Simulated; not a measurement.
**How Ni(110) screens a field**

Where does the screening charge of Ni(110) sit?

Main program and level: unnamed code; plane-wave DFT, LDA, built-in PAW.

### 1. The starting structure

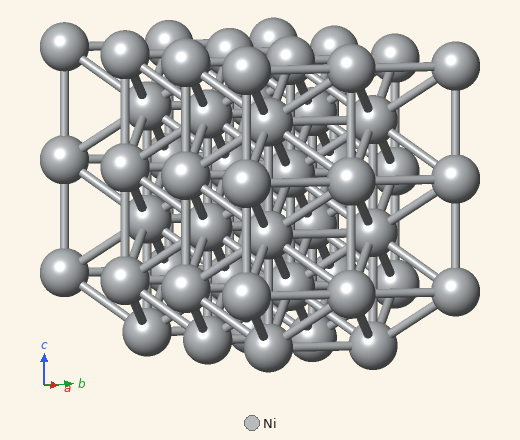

Start, viewed from the side, with the c axis up; nickel light grey. 3×2×1 cells are drawn. Some periodic images of atoms are drawn too.

The cell holds 6 atoms: 6 Ni. Its edges and angles: a = 3.520 Å, b = 2.489 Å, c = 24.223 Å, α = 90.0°, β = 90.0°, γ = 90.0°. Vacuum lies along c.

Coordinates:

```cif
data_structure
_symmetry_space_group_name_H-M 'P 1'
_symmetry_Int_Tables_number 1
_cell_length_a 3.5200
_cell_length_b 2.4890
_cell_length_c 24.2225
_cell_angle_alpha 90.000
_cell_angle_beta 90.000
_cell_angle_gamma 90.000
_cell_volume 212.22
loop_
_atom_site_label
_atom_site_type_symbol
_atom_site_fract_x
_atom_site_fract_y
_atom_site_fract_z
_atom_site_occupancy
Ni1 Ni 0.50000 0.50000 0.37155 1
Ni2 Ni 0.00000 0.00000 0.42293 1
Ni3 Ni 0.50000 0.50000 0.47431 1
Ni4 Ni 0.00000 0.00000 0.52569 1
Ni5 Ni 0.50000 0.50000 0.57707 1
Ni6 Ni 0.00000 0.00000 0.62845 1
```

### 2. Single point, field 0

A sawtooth potential applies the field, turning back in the middle of the vacuum. With the dipole correction the typed value is the field outside the slab. The induced dipole is small, so the SCF threshold is tight.

Input file input.yaml:

```yaml
crystal:
  lattice:
    - [3.52, 0.0, 0.0]
    - [0.0, 2.4890158698, 0.0]
    - [0.0, 0.0, 24.2225396744]
  atoms:
    - { symbol: Ni, position: [0.5, 0.5, 0.3715547635], spin: 0.7 }
    - { symbol: Ni, position: [0.0, 0.0, 0.4229328581], spin: 0.7 }
    - { symbol: Ni, position: [0.5, 0.5, 0.4743109527], spin: 0.7 }
    - { symbol: Ni, position: [0.0, 0.0, 0.5256890473], spin: 0.7 }
    - { symbol: Ni, position: [0.5, 0.5, 0.5770671419], spin: 0.7 }
    - { symbol: Ni, position: [0.0, 0.0, 0.6284452365], spin: 0.7 }
magnetization:
  spin_polarized: true
kpoints:
  mp_grid: { grid: [14, 20, 1] }
hamiltonian:
  xc: lda
scf:
  occupations: { method: fermi_dirac, width: 0.1 }
  convergence: { dr2_threshold: 1.0e-10 }
efield:
  axis: 3
  dipole_correction: true
  ramp_position: 0.97
  ramp_width: 0.06
  amplitude: 0
output:
  forces: true
  write_potential: true
  write_density: true
  volumetric_format: npy
```

On the command line:

```console
> dft run input.yaml --threads 4 --pin off --max-ram 6144MiB --backend cpu --events-out ev --progress --plain --runs-dir out
```

Numbers of over 12 decimals in the logs are rounded to 6 here.

Output:

```text
Engine: dft, x86_64-unknown-linux-gnu
Pseudopotentials: kind: paw
Pseudopotential: Ni, paw, valence charge 18, recommended cutoff 420 eV (normal), Ni.paw
Functional definition: SPW92
  exchange = slater_x
  correlation = pw_c
Crystal: 6 atoms, lattice volume = 212.222 Å³
Basis set: ecut = 420 eV, 4127 PW (Γ)
Bands: 68, of which v1, the nominal top of the filled ones, is band 54 counted from 1 (53 counted from 0)
Symmetry: 4 space group operations
k-points: 88 of 280
Non-local potential: Ni, projectors of the file, l = 0: 3, l = 1: 2, l = 2: 3, l = 3: 1
PAW form: soft (Blöchl's): semilocal exchange-correlation on the pseudo side does not see the compensation charge
PAW frozen core: Ni, regenerated for the run's functional, and the local potential with it (the file was generated under x = pbe(κ = 0.804, μ = 0.219515), c = pbe(β = 0.066725))
PAW one-centre angular grid: Ni, 590 points (default); XC on 64 Gauss nodes
Initial density: superposition of atomic densities (neutral atoms: chi_scale 0, normalization atom)
Starting moments: Σ|m| = 4.2 μB on 6 of 6 sites
Initial wavefunctions: pseudopotential atomic-orbital guess
Functional: x = slater, c = lda
SCF iter   1: F=—  HF=-34631.664481 eV  |F-HF|=—  |Δ(HF+E_count)|=         —  Δρ=3.86e-2 (↑2.13e-2 ↓3.86e-2)  dr2=7.43e0  dr2_m=1.19e0  M=5.070 μB ∫|m|=5.281 μB  β_m=1.00  ethr=3.10e-3  p=0.000 e·Å  D=6.04e-13 V/Å  ΔV_dip=-0.00 eV  dr2_dipole=4.57e-9  V_vac-E_F(+/−)=7.33/7.33 eV  ⟨swp⟩=10.9  Hψ=62686  notcnv=0  defer=265
Mixer restart at iter 1: flushing history
efield: sawtooth ramp at fractional position 0.9700 (set: `efield.ramp_position`, or a place that a band, a saddle search or an elastic batch's reference lends), width 0.0600; the density the first Hamiltonian is built on has a dipole p = 0.000 e·Å; the dipole correction subtracts the counter field D = 6.04e-13 V/Å, which shifts the + side's vacuum level by -0.00 eV against the − side's; the planar-averaged density in the ramp window peaks in size at 6.8e-6 e/Å³
preconditioner: auto → LDOS  [metal: Δε(μ)=0.001 eV  Ē_g=7.181 eV  σ=0.100 eV  W_gap=0.00  n_scr=44 (ndim 8)  ℏωp=19.7 eV  f_vac=0.619  D(μ)=11.80/eV (n_scr^D=116)]
spin=Collinear: LDOS preconditioning applied to the charge; magnetization (m = ρ↑ − ρ↓) channel mixes plain (no charge-response kernel on spin).
SCF iter   2: F=—  HF=-34631.442833 eV  |F-HF|=—  |Δ(HF+E_count)|=   2.22e-1  Δρ=1.59e-2 (↑1.23e-2 ↓1.59e-2)  dr2=1.70e0  dr2_m=2.74e-2  M=4.714 μB ∫|m|=5.071 μB  β_m=0.30  ethr=3.10e-3  p=0.000 e·Å  D=3.61e-4 V/Å  ΔV_dip=-0.01 eV  dr2_dipole=5.52e-5  V_vac-E_F(+/−)=6.29/6.30 eV  ⟨swp⟩=2.7  Hψ=21025  notcnv=0  defer=572
density mixer auto → msr1: a metal under ldos (density of states about μ 3.67 of a free-electron gas's, 44 screened modes)
SCF iter   3: F=—  HF=-34633.521846 eV  |F-HF|=—  |Δ(HF+E_count)|=    2.08e0  Δρ=8.16e-3 (↑5.17e-3 ↓8.16e-3)  dr2=3.92e-1  dr2_m=3.49e-2  M=4.619 μB ∫|m|=4.986 μB  β_m=0.44  ethr=1.57e-3  p=0.000 e·Å  D=2.94e-4 V/Å  ΔV_dip=-0.01 eV  dr2_dipole=1.51e-5  V_vac-E_F(+/−)=5.86/5.87 eV  ⟨swp⟩=2.6  Hψ=20156  notcnv=0  defer=565
SCF iter   4: F=—  HF=-34635.841204 eV  |F-HF|=—  |Δ(HF+E_count)|=    2.32e0  Δρ=1.23e-2 (↑4.41e-3 ↓1.23e-2)  dr2=2.92e-1  dr2_m=6.39e-2  M=4.269 μB ∫|m|=4.675 μB  β_m=0.62  ethr=3.63e-4  p=0.000 e·Å  D=1.54e-4 V/Å  ΔV_dip=-0.00 eV  dr2_dipole=1.10e-5  V_vac-E_F(+/−)=5.29/5.30 eV  ⟨swp⟩=3.1  Hψ=19256  notcnv=0  defer=569
SCF iter   5: F=—  HF=-34636.718556 eV  |F-HF|=—  |Δ(HF+E_count)|=   8.77e-1  Δρ=4.56e-3 (↑1.18e-3 ↓4.56e-3)  dr2=4.27e-2  dr2_m=9.26e-3  M=4.043 μB ∫|m|=4.446 μB  β_m=0.78  ethr=2.70e-4  p=0.000 e·Å  D=2.07e-4 V/Å  ΔV_dip=-0.01 eV  dr2_dipole=2.31e-5  V_vac-E_F(+/−)=5.05/5.05 eV  ⟨swp⟩=3.3  Hψ=24190  notcnv=0  defer=560
SCF iter   6: F=—  HF=-34636.775649 eV  |F-HF|=—  |Δ(HF+E_count)|=   5.71e-2  Δρ=4.79e-3 (↑2.17e-3 ↓4.79e-3)  dr2=6.13e-2  dr2_m=4.05e-3  M=3.969 μB ∫|m|=4.377 μB  β_m=0.82  ethr=3.96e-5  p=-0.000 e·Å  D=-1.64e-4 V/Å  ΔV_dip=0.00 eV  dr2_dipole=1.65e-5  V_vac-E_F(+/−)=4.99/4.99 eV  ⟨swp⟩=2.2  Hψ=22934  notcnv=0  defer=575
SCF iter   7: F=—  HF=-34636.774760 eV  |F-HF|=—  |Δ(HF+E_count)|=   8.89e-4  Δρ=1.64e-3 (↑1.31e-3 ↓1.64e-3)  dr2=1.10e-2  dr2_m=5.80e-4  M=3.950 μB ∫|m|=4.359 μB  β_m=0.65  ethr=3.96e-5  p=0.000 e·Å  D=9.69e-5 V/Å  ΔV_dip=-0.00 eV  dr2_dipole=7.17e-7  V_vac-E_F(+/−)=4.83/4.84 eV  ⟨swp⟩=2.0  Hψ=20073  notcnv=0  defer=583
SCF iter   8: F=—  HF=-34636.775001 eV  |F-HF|=—  |Δ(HF+E_count)|=   2.41e-4  Δρ=2.48e-4 (↑2.39e-4 ↓2.48e-4)  dr2=1.20e-4  dr2_m=8.56e-5  M=3.957 μB ∫|m|=4.367 μB  β_m=0.77  ethr=1.02e-5  p=-0.000 e·Å  D=-1.93e-5 V/Å  ΔV_dip=0.00 eV  dr2_dipole=1.01e-6  V_vac-E_F(+/−)=4.86/4.86 eV  ⟨swp⟩=2.0  Hψ=18359  notcnv=0  defer=573
SCF iter   9: F=—  HF=-34636.775326 eV  |F-HF|=—  |Δ(HF+E_count)|=   3.25e-4  Δρ=1.77e-4 (↑6.47e-5 ↓1.77e-4)  dr2=5.86e-5  dr2_m=1.64e-5  M=3.965 μB ∫|m|=4.375 μB  β_m=0.81  ethr=1.12e-7  p=0.000 e·Å  D=1.92e-6 V/Å  ΔV_dip=-0.00 eV  dr2_dipole=6.58e-7  V_vac-E_F(+/−)=4.87/4.87 eV  ⟨swp⟩=3.2  Hψ=26290  notcnv=0  defer=571
[...]
SCF iter  12: F=—  HF=-34636.775328 eV  |F-HF|=—  |Δ(HF+E_count)|=   6.90e-6  Δρ=2.04e-5 (↑2.04e-5 ↓1.83e-5)  dr2=1.77e-6  dr2_m=8.78e-8  M=3.964 μB ∫|m|=4.374 μB  β_m=0.50  ethr=2.41e-8  p=0.000 e·Å  D=4.04e-6 V/Å  ΔV_dip=-0.00 eV  dr2_dipole=6.04e-8  V_vac-E_F(+/−)=4.86/4.86 eV  ⟨swp⟩=2.0  Hψ=16076  notcnv=0  defer=571
SCF iter  13: F=—  HF=-34636.775328 eV  |F-HF|=—  |Δ(HF+E_count)|=   5.04e-7  Δρ=7.36e-6 (↑7.36e-6 ↓6.55e-6)  dr2=1.75e-7  dr2_m=2.39e-8  M=3.964 μB ∫|m|=4.374 μB  β_m=0.65  ethr=1.64e-9  p=0.000 e·Å  D=1.59e-6 V/Å  ΔV_dip=-0.00 eV  dr2_dipole=3.72e-9  V_vac-E_F(+/−)=4.86/4.86 eV  ⟨swp⟩=2.0  Hψ=17474  notcnv=0  defer=571
SCF iter  14: F=—  HF=-34636.775328 eV  |F-HF|=—  |Δ(HF+E_count)|=   5.19e-8  Δρ=2.89e-6 (↑2.50e-6 ↓2.89e-6)  dr2=2.65e-8  dr2_m=5.50e-9  M=3.964 μB ∫|m|=4.374 μB  β_m=0.63  ethr=1.62e-10  p=0.000 e·Å  D=6.78e-7 V/Å  ΔV_dip=-0.00 eV  dr2_dipole=5.68e-10  V_vac-E_F(+/−)=4.86/4.86 eV  ⟨swp⟩=2.1  Hψ=20971  notcnv=0  defer=571
SCF iter  15: F=—  HF=-34636.775328 eV  |F-HF|=—  |Δ(HF+E_count)|=   8.08e-9  Δρ=2.40e-6 (↑2.40e-6 ↓2.14e-6)  dr2=2.52e-8  dr2_m=6.58e-10  M=3.964 μB ∫|m|=4.374 μB  β_m=0.55  ethr=2.46e-11  p=-0.000 e·Å  D=-1.78e-7 V/Å  ΔV_dip=0.00 eV  dr2_dipole=9.64e-10  V_vac-E_F(+/−)=4.86/4.86 eV  ⟨swp⟩=3.1  Hψ=24601  notcnv=0  defer=571
SCF iter  16: F=—  HF=-34636.775328 eV  |F-HF|=—  |Δ(HF+E_count)|=   2.74e-9  Δρ=8.99e-7 (↑8.99e-7 ↓7.23e-7)  dr2=3.21e-9  dr2_m=2.36e-10  M=3.964 μB ∫|m|=4.374 μB  β_m=0.68  ethr=2.33e-11  p=-0.000 e·Å  D=-9.65e-8 V/Å  ΔV_dip=0.00 eV  dr2_dipole=2.61e-10  V_vac-E_F(+/−)=4.86/4.86 eV  ⟨swp⟩=2.0  Hψ=15700  notcnv=0  defer=571
SCF iter  17: F=—  HF=-34636.775328 eV  |F-HF|=—  |Δ(HF+E_count)|=  3.13e-10  Δρ=2.66e-7 (↑2.52e-7 ↓2.66e-7)  dr2=2.74e-10  dr2_m=3.33e-11  M=3.964 μB ∫|m|=4.374 μB  β_m=0.78  ethr=2.97e-12  p=0.000 e·Å  D=3.73e-8 V/Å  ΔV_dip=-0.00 eV  dr2_dipole=6.31e-12  V_vac-E_F(+/−)=4.86/4.86 eV  ⟨swp⟩=2.1  Hψ=17766  notcnv=0  defer=571
SCF iter  18: F=—  HF=-34636.775328 eV  |F-HF|=—  |Δ(HF+E_count)|=  2.69e-10  Δρ=1.39e-7 (↑4.82e-8 ↓1.39e-7)  dr2=4.65e-11  dr2_m=5.38e-12  M=3.964 μB ∫|m|=4.374 μB  β_m=0.69  ethr=1.00e-12  p=-0.000 e·Å  D=-5.17e-8 V/Å  ΔV_dip=0.00 eV  dr2_dipole=9.19e-13  V_vac-E_F(+/−)=4.86/4.86 eV  ⟨swp⟩=2.0  Hψ=17132  notcnv=0  defer=571
iter 19 did not close the SCF: its close was put off for the exchange–correlation potential of the local minority spin (scf_convergence_deferred on its scf_iter line)
SCF iter  19: F=-34636.775328 eV  HF=-34636.775328 eV  |F-HF|=3.13e-10  |Δ(HF+E_count)|=  2.11e-10  Δρ=1.09e-7 (↑3.25e-8 ↓1.09e-7)  dr2=6.44e-11  dr2_m=3.34e-12  M=3.964 μB ∫|m|=4.374 μB  β_m=0.70  ethr=1.00e-12  p=0.000 e·Å  D=1.17e-8 V/Å  ΔV_dip=-0.00 eV  dr2_dipole=1.52e-11  V_vac-E_F(+/−)=4.86/4.86 eV  ⟨swp⟩=15.6  Hψ=73325  notcnv=0
SCF iter  20: F=-34636.775328 eV  HF=-34636.775328 eV  |F-HF|=3.13e-10  |Δ(HF+E_count)|=   3.51e-9  Δρ=7.13e-8 (↑3.27e-8 ↓7.13e-8)  dr2=1.76e-11  dr2_m=8.59e-13  M=3.964 μB ∫|m|=4.374 μB  ethr=1.00e-12  p=-0.000 e·Å  D=-3.16e-9 V/Å  ΔV_dip=0.00 eV  dr2_dipole=8.22e-14  V_vac-E_F(+/−)=4.86/4.86 eV  ⟨swp⟩=6.3  Hψ=59087  notcnv=0
SCF 1 converged in 20 iterations: F = -34636.775328 eV  dr2 = 1.76e-11
  greatest PAW one-centre occupation: 1.002 electrons in one spin orbital (limit 2), on the Ni atom at site 5 (counted from 0), in its partial waves of l = 1
WARN: The output density's exchange-correlation potential varies sharply where the density is thin. Do not read a vacuum level from v_tot or v_xc, or from such a field of the output density. On a cell that repeats whose density bears no net charge and no dipole along the vacuum's axis use v_es (v_loc + v_h of the components); under efield.dipole_correction with no amplitude use v_es + v_field, which holds any externa [...]
SCF converged after 20 iterations
Magnetization: 3.9641 μB (55.9821 up, 52.0179 down)
Absolute magnetization: 4.3779 μB (∫|ρ↑−ρ↓|, with the PAW one-centre terms)
Spin contamination: 0.0386 ħ² per cell (⟨S²⟩ above its minimum at these occupations)
Per-site moments (μB) at R_I (Å): [(0.770076, 1.026719), (0.653313, 1.026719), (0.640225, 1.026719), (0.640225, 1.026719), (0.653314, 1.026719), (0.770075, 1.026719)]
Free energy (F): -34636.775328 eV
Harris-Foulkes:  -34636.775328 eV  (|F-HF|=3.13e-10)
Internal energy: -34636.390065 eV  (E = F + TS)
E sigma→0 (E₀):  -34636.582696 eV
Entropy (-TS):   -0.385263 eV (-64.210 meV/atom)
Fermi energy:    2.131984 eV
Dipole field:    D = 0.000000 V/Å  (p = 0.000000 e·Å, saw-weighted, corrected)
Work function:   Φ+ = 4.8604 eV   Φ− = 4.8603 eV
Levels:          The Fermi level and band energies are counted from a zero that moves with the ramp; work functions are not
--- Per-component energies (eV) ---
  E_band       = -3389.685617
  E_kinetic    = 1692.000078
  E_local      = -255221.141453  (includes V_loc(G=0)·N_el)
  E_nonlocal   = 3843.093180
  E_hartree    = 125056.347415
  E_xc         = -500.355098
  E_vxc        = -647.599479  (∫ρ·V_xc dr)
  E_paw        = -9387.050480  (= ΣΔE_a)
  E_vpaw       = -3168.734859  (= ΣTr[D̂ρ^β])
  E_aug_tail   = 0.002684  (compensation charges beyond the density's cutoff)
  E_efield     = 0.000000  (sawtooth field / dipole correction)
  E_vefield    = 0.000000  (∫n·V_field dr)
  E_ewald      = 99878.108887
  E_core_change = 2.604723  (= ΣΔE_core)
  E_smearing   = -0.385263  (= −TS)
  E_closure    = 0.000000  (closes the sum)
  Σ components = -34636.775328   (vs F -34636.775328, Δ=0.00e0)
--- Forces (eV/Å), atoms counted from 1 ---
  atom   1  Ni     0.00000000     0.00000000     1.35885646
  atom   2  Ni     0.00000000     0.00000000    -0.24565967
  atom   3  Ni     0.00000000     0.00000000    -0.23321049
  atom   4  Ni     0.00000000     0.00000000     0.23321155
  atom   5  Ni     0.00000000     0.00000000     0.24565905
  atom   6  Ni     0.00000000     0.00000000    -1.35885699
  max |Σ_I F_I| component: 8.68e-8 eV/Å
--- Band table (eV; the first three rows and the last of 176) ---
  k-point 0 ↑: bands = [... 50 lower, 1.2168, 1.3072, 1.3383, 1.4526, 1.5442, 1.5534, 1.7173, 2.3921, ... 10 higher]
  k-point 1 ↑: bands = [... 50 lower, 1.2484, 1.3002, 1.3604, 1.3771, 1.5358, 1.6097, 1.6643, 2.4344, ... 10 higher]
  k-point 2 ↑: bands = [... 50 lower, 1.2824, 1.2916, 1.2983, 1.3735, 1.5193, 1.5733, 1.6781, 2.5617, ... 10 higher]
  k-point 87 ↓: bands = [... 50 lower, 2.3449, 2.3449, 2.4207, 2.4207, 3.2515, 3.2515, 5.5513, 5.5513, ... 10 higher]
```

Elapsed: 76 s, on 4 threads of Intel Xeon 6975P-C (Granite Rapids), shared host; peak memory 1.8 GiB.

Numbers from this step:

* energy at zero smearing: -34636.5827 eV
* total moment: 3.964 μB
* site moments: 0.7701, 0.6533, 0.6402, 0.6402, 0.6533, 0.7701 μB
* work function, upper face: 4.860 eV
* dipole along the normal: 4.35e-7 e·Å

Running mean over 1.245 Å of the planar mean; the ramp of the sawtooth is left out. The electron's electrostatic potential energy less the Fermi level by z:

| z (Å) | electron's electrostatic potential energy less the Fermi level (eV) |
| --- | --- |
| 3 | 4.86 |
| 4 | 4.86 |
| 5 | 4.86 |
| 6 | 4.84 |
| 7 | 4.62 |
| 8 | 1.18 |
| 9 | -8.76 |
| 10 | -10.0 |
| 11 | -10.2 |
| 12 | -10.2 |
| 13 | -10.2 |
| 14 | -10.1 |
| 15 | -9.49 |
| 16 | -1.14 |
| 17 | 4.43 |
| 18 | 4.83 |
| 19 | 4.86 |
| 20 | 4.86 |
| 21 | 4.86 |

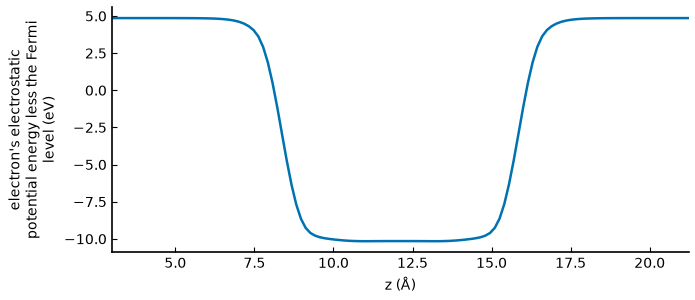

Electron's electrostatic potential energy less the Fermi level against z.

Site moment by atom:

| atom | site moment (μB) |
| --- | --- |
| Ni1 | 0.770 |
| Ni2 | 0.653 |
| Ni3 | 0.640 |
| Ni4 | 0.640 |
| Ni5 | 0.653 |
| Ni6 | 0.770 |

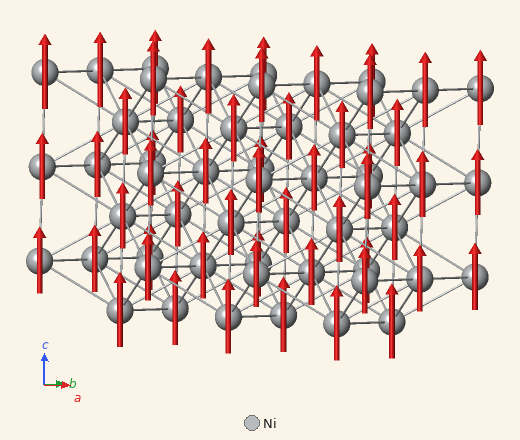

Site moment as arrows, the longest 0.770 μB. Up and down stand for the sign. Arrows give size and sign along the axis of quantisation, drawn up and down the page. 3×2×1 cells are drawn. Some periodic images of atoms are drawn too.

Force by atom:

| atom | x (eV/Å) | y (eV/Å) | z (eV/Å) | size |
| --- | --- | --- | --- | --- |
| Ni1 | 0.00 | 0.00 | 1.36 | 1.36 |
| Ni2 | 0.00 | 0.00 | -0.25 | 0.25 |
| Ni3 | 0.00 | 0.00 | -0.23 | 0.23 |
| Ni4 | 0.00 | 0.00 | 0.23 | 0.23 |
| Ni5 | 0.00 | 0.00 | 0.25 | 0.25 |
| Ni6 | 0.00 | 0.00 | -1.36 | 1.36 |

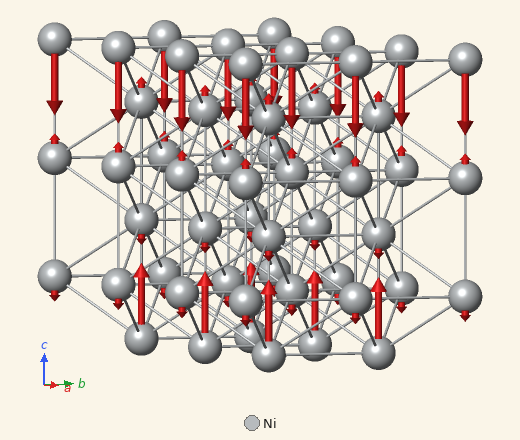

Force as arrows, the longest 1.36 eV/Å. 3×2×1 cells are drawn. Some periodic images of atoms are drawn too.

The work function of the upper face is 4.86 eV.

### 3. Single point, field 0.05 V/Å

input.yaml, as its differences from that of step 2:

```diff
@@ -26,3 +26,3 @@
   ramp_width: 0.06
-  amplitude: 0
+  amplitude: 0.05
 output:
```

Output:

```text
[...]
Crystal: 6 atoms, lattice volume = 212.222 Å³
Basis set: ecut = 420 eV, 4127 PW (Γ)
Bands: 68, of which v1, the nominal top of the filled ones, is band 54 counted from 1 (53 counted from 0)
Symmetry: 4 space group operations
k-points: 88 of 280
[...]
Starting moments: Σ|m| = 4.2 μB on 6 of 6 sites
[...]
k-point 1 ↑: bands = [... 50 lower, 1.2482, 1.3000, 1.3602, 1.3769, 1.5356, 1.6095, 1.6641, 2.4342, ... 10 higher]
  k-point 2 ↑: bands = [... 50 lower, 1.2822, 1.2914, 1.2982, 1.3734, 1.5192, 1.5731, 1.6779, 2.5615, ... 10 higher]
  k-point 87 ↓: bands = [... 50 lower, 2.3446, 2.3448, 2.4204, 2.4206, 3.2513, 3.2515, 5.5508, 5.5514, ... 10 higher]
[key lines of the parts left out:]
SCF converged after 21 iterations
Magnetization: 3.9641 μB (55.9821 up, 52.0179 down)
Free energy (F): -34636.775881 eV
Fermi energy:    2.131796 eV
Dipole field:    D = 0.018869 V/Å  (p = 0.022130 e·Å, saw-weighted, corrected)
```

It took 77 s on 4 threads; peak memory 1.8 GiB.

The dipole is 0.0221 e·Å.

### 4. Single point, field -0.05 V/Å

input.yaml, as its differences from that of step 3:

```diff
@@ -26,3 +26,3 @@
   ramp_width: 0.06
-  amplitude: 0.05
+  amplitude: -0.05
 output:
```

Output:

```text
[...]
Crystal: 6 atoms, lattice volume = 212.222 Å³
Basis set: ecut = 420 eV, 4127 PW (Γ)
Bands: 68, of which v1, the nominal top of the filled ones, is band 54 counted from 1 (53 counted from 0)
Symmetry: 4 space group operations
k-points: 88 of 280
[...]
Starting moments: Σ|m| = 4.2 μB on 6 of 6 sites
[...]
k-point 1 ↑: bands = [... 50 lower, 1.2482, 1.3000, 1.3602, 1.3769, 1.5356, 1.6095, 1.6641, 2.4342, ... 10 higher]
  k-point 2 ↑: bands = [... 50 lower, 1.2822, 1.2914, 1.2982, 1.3734, 1.5192, 1.5731, 1.6779, 2.5615, ... 10 higher]
  k-point 87 ↓: bands = [... 50 lower, 2.3446, 2.3448, 2.4204, 2.4206, 3.2513, 3.2515, 5.5508, 5.5514, ... 10 higher]
[key lines of the parts left out:]
SCF converged after 21 iterations
Magnetization: 3.9641 μB (55.9821 up, 52.0179 down)
Free energy (F): -34636.775881 eV
Fermi energy:    2.131796 eV
Dipole field:    D = -0.018866 V/Å  (p = -0.022127 e·Å, saw-weighted, corrected)
```

It took 77 s on 4 threads; peak memory 1.8 GiB; 4.7 min of CPU time.

The dipole is -0.0221 e·Å.

(Continued in part 2 of 3.)

[Logs are printed without paths, hosts, clocks, repeated set-up lines and the standing remarks that a program may print on its own settings, such as how far it seeks lower states.]

[Hosts, paths, dates, database ids (printed as entryN), source tags and the programs' standing remarks are cut or masked in the printed files.]

[Maps of the electrostatic potential energy from the program leave out the sawtooth potential of an applied field or a dipole correction, so their vacuum need not be flat; planar profiles and work functions include it.]
